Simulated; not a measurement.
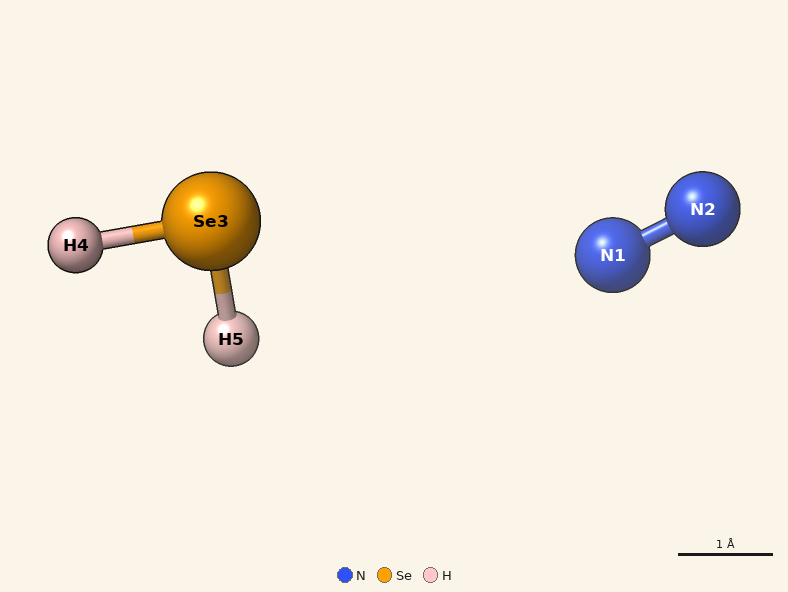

Figure made from data computed with an electronic-structure code.

Orthographic view. Distant atoms are faded towards the background colour. Geometry: a pair of rigid molecules at a changed separation.

Give the distance matrix in Å.

```
atom    N1    N2   Se3    H4    H5
  N1  0.00                        
  N2  1.09  0.00                  
 Se3  4.36  5.27  0.00            
  H4  5.79  6.72  1.47  0.00      
  H5  4.16  5.20  1.47  2.10  0.00
```

Cost: the PBE-D4/def2-TZVPPD run behind this (5 atoms in its input) took 1.5 s of wall time on 2 threads of Intel Xeon Platinum 8488C. The host was shared, so the time is rough. The program was a development build.
